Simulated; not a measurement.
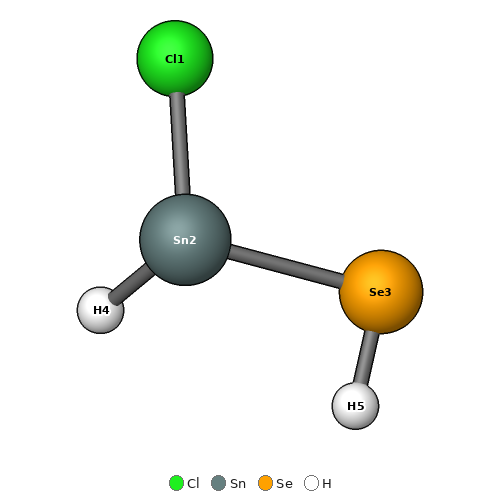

The system is ClH₂SeSn, SMILES [Cl][SnH][SeH], spin multiplicity 2; the picture shows the reference structure. Coordinates scanned: (1) angle Cl1–Sn2–Se3; (2) dihedral Cl1–Sn2–Se3–H5. Nothing is relaxed (all other coordinates rigid). The scan uses a 9 × 9 grid. Energies: kJ/mol, counted from the relaxed molecule at the same level. Energies and slopes of some neighbouring points disagree (a jump in structure or state, or too coarse a mesh). The calculation used UKS B3LYP-D4/def2-SVP.

Its coordinates:

```xyz
5

Cl   -2.4676    1.0003   -0.0531
Sn   -0.6453   -0.4772    0.4310
Se    1.4307    1.0827    0.2846
H    -0.5991   -1.5896   -0.9405
H     2.3312   -0.0899    0.2366
```

Range: angle Cl1–Sn2–Se3 from 58.1 to 148.1°; dihedral Cl1–Sn2–Se3–H5 from −180 to 140°.

### Predict the map.

The lowest grid point is at angle Cl1–Sn2–Se3 = 103.1°, dihedral Cl1–Sn2–Se3–H5 = 20°, −1.5 kJ/mol from the relaxed molecule at the same level. Some other grid points that lie below all their computed neighbours, which need not make them true minima: angle Cl1–Sn2–Se3 = 103.1°, dihedral Cl1–Sn2–Se3–H5 = −180° (2.1 kJ/mol higher). The highest grid point, angle Cl1–Sn2–Se3 = 58.1°, dihedral Cl1–Sn2–Se3–H5 = 20°, lies 332 kJ/mol above the lowest.

| dihedral Cl1–Sn2–Se3–H5 ↓, angle Cl1–Sn2–Se3 → | 58.1 | 69.3 | 80.6 | 91.8 | 103.1 | 114.3 | 125.6 | 136.8 | 148.1 |
| --- | --- | --- | --- | --- | --- | --- | --- | --- | --- |
| 140 | 181 | 90 | 39 | 15 | 7 | 10 | 23 | 43 | 69 |
| 100 | 173 | 111 | 56 | 22 | 8 | 7 | 16 | 33 | 56 |
| 60 | 196 | 116 | 46 | 13 | 1 | 1 | 11 | 29 | 52 |
| 20 | 331 | 137 | 40 | 7 | −1 | 3 | 16 | 37 | 63 |
| −20 | 307 | 124 | 43 | 13 | 5 | 9 | 23 | 45 | 72 |
| −60 | 188 | 104 | 54 | 25 | 13 | 13 | 23 | 42 | 66 |
| −100 | 178 | 123 | 59 | 23 | 10 | 9 | 18 | 35 | 58 |
| −140 | 199 | 103 | 38 | 11 | 2 | 5 | 17 | 36 | 61 |
| −180 | 204 | 79 | 26 | 6 | 1 | 6 | 21 | 43 | 70 |

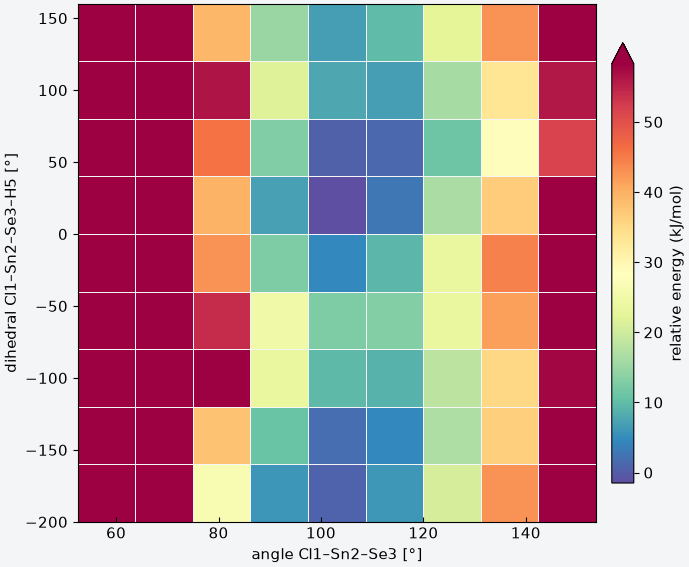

In the figure: one coloured cell a grid point, one colour for all values above the top of the scale.

Each point was launched as `dft run input.yaml --threads 1 --pin off --max-ram 2560MiB --backend cpu --events-out ev --progress --plain --runs-dir out`. The whole map (81 points run) took 13 min on 1 thread of Arm Neoverse V2, on a shared host.
